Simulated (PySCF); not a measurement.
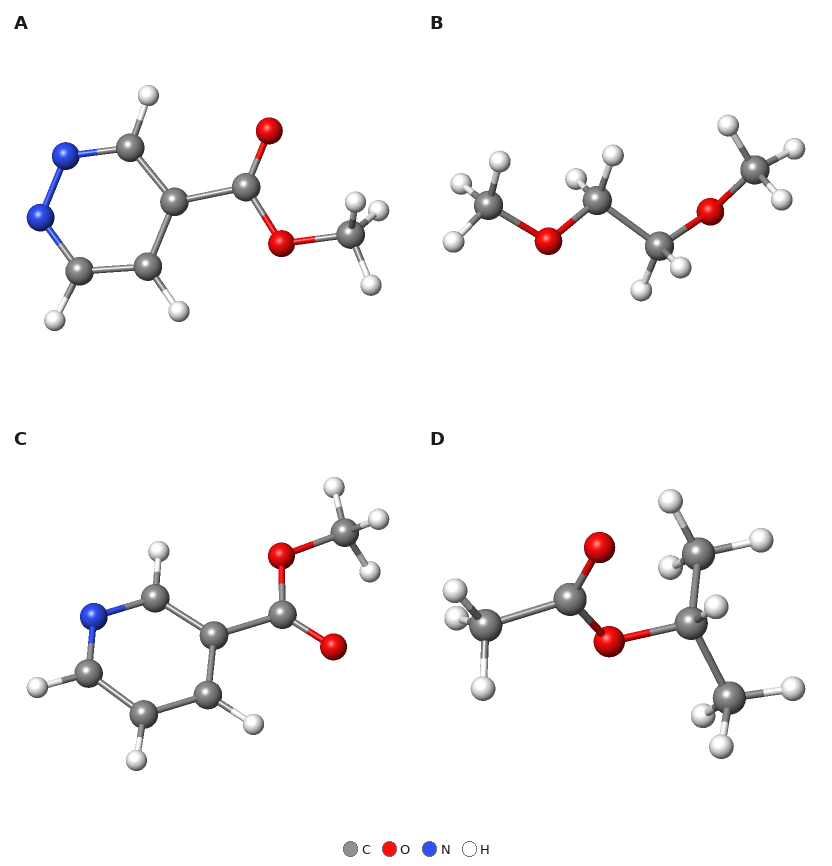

(Drawn from a calculation with PySCF.)

### Which panel belongs to which SMILES?
(1) CC(=O)OC(C)C
(2) COCCOC
(3) COC(=O)c1cccnc1
(4) COC(=O)c1ccnnc1

A is (4), B is (2), C is (3), D is (1).

Time and hardware: 4 timed runs behind this (inputs of 16 to 17 atoms) took 43 s to 2.5 min of wall time each, on one thread (processor not recorded).
